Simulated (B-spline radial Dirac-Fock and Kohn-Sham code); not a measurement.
Cf, Es, Fm, Md, Db, Sg, Hs, Mt, Ds, Rg and Ts. Level of theory: Dirac–Fock ΔSCF (average of configuration, Fermi nucleus, Breit and QED terms, no correlation); calculated with a B-spline radial code.

A figure with this caption is to be made: «A Moseley plot: X-ray line energies of free neutral atoms against atomic number.» What will it show?

Kα1 runs from 115.0 keV (Cf) to 185.3 keV (Ts), and its square root rises by 0.152 √keV a unit of Z on average; Lα1 runs from 15.66 keV (Cf) to 23.16 keV (Ts), and its square root rises by 0.0450 √keV a unit of Z on average. The non-relativistic hydrogen-like slope for Kα1 is 0.101 √keV.

The result:

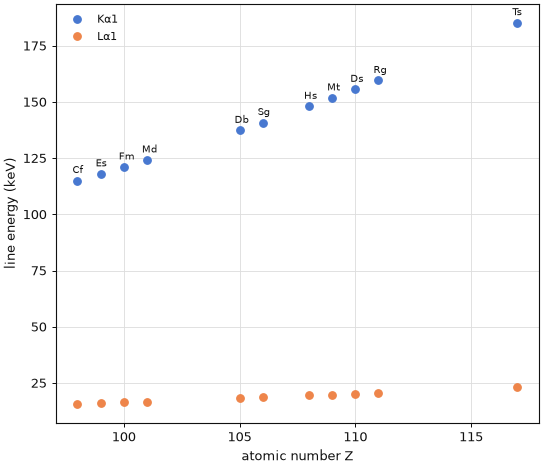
